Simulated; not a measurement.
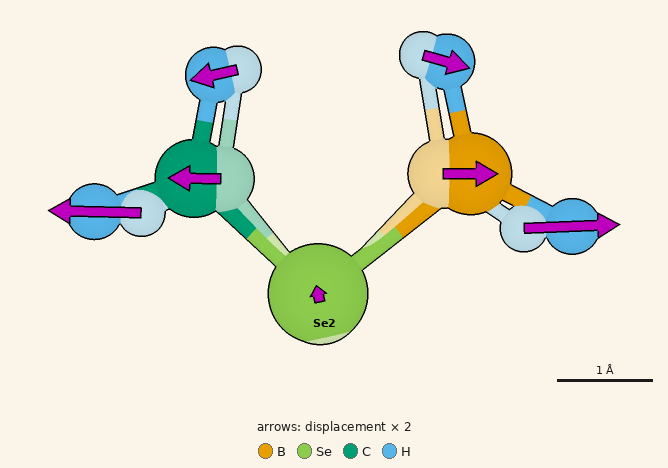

A relaxation of CH$_{4}$BSe (charge +1). The starting structure is drawn faded, the final one solid; purple arrows show the displacements, magnified 2 times. The two geometries are superimposed by the best rigid fit.

The picture is a ball-and-stick view, seen face on.

All numbers below come from an electronic-structure code, RKS PBE-D4/def2-SVP.

The input:
```yaml
crystal:
  periodic: [false, false, false]
  atoms:
    - {symbol: B, position_ang: [-1.065457, 0.111476, -0.509526]}
    - {symbol: Se, position_ang: [0.058728, -1.341805, -0.154155]}
    - {symbol: C, position_ang: [1.027848, -0.146995, 0.486229]}
    - {symbol: H, position_ang: [-1.847630, -0.382165, -0.963862]}
    - {symbol: H, position_ang: [-0.847948, 1.328023, -0.234711]}
    - {symbol: H, position_ang: [1.772479, -0.574327, 0.794303]}
    - {symbol: H, position_ang: [0.901980, 1.005792, 0.581722]}
basis:
  gaussian: {orbitals: def2-SVP}
total_charge: 1
hamiltonian: {xc: pbe, dispersion: d4}
relax: {f_tol: 0.03, max_steps: 250}
```

Launched with:
```bash
dft run in.yaml --threads 2 --pin off --events-out ev --progress --plain --max-ram 4352MiB
```

Q: Atoms of which element are displaced furthest, and by how much?

A: Hydrogen: up to 0.51 Å, against 0.30 Å for boron.

Q: What did the optimiser do to the structure, and how much energy did it gain?

A: The atom that moves furthest after the best rigid fit is H4 (0.51 Å). By element the largest moves are H 0.51 Å, B 0.30 Å, C 0.29 Å, Se 0.10 Å. Some distances before and after: Se2–H6 2.104 → 2.509 Å, C3–H6 0.912 → 1.107 Å, B1–H4 1.030 → 1.204 Å, B1–Se2 1.871 → 2.044 Å. Among the angles between lasting bonds that change: B1–Se2–C3 82.3° → 99.0°, Se2–B1–H4 99.7° → 114.5°, Se2–C3–H6 105.6° → 118.7°. The energy falls by 300.4 kJ/mol in 6 accepted moves (7 points after the start). The largest force component goes from 10 to 0.015 eV/Å. The line search rejected the trial step at point 5 of the run, counted from 0.

Cost: the run behind this (7 atoms in its input) took 9.5 s on 2 threads of Intel Xeon. The host was shared, and the program was a development build.
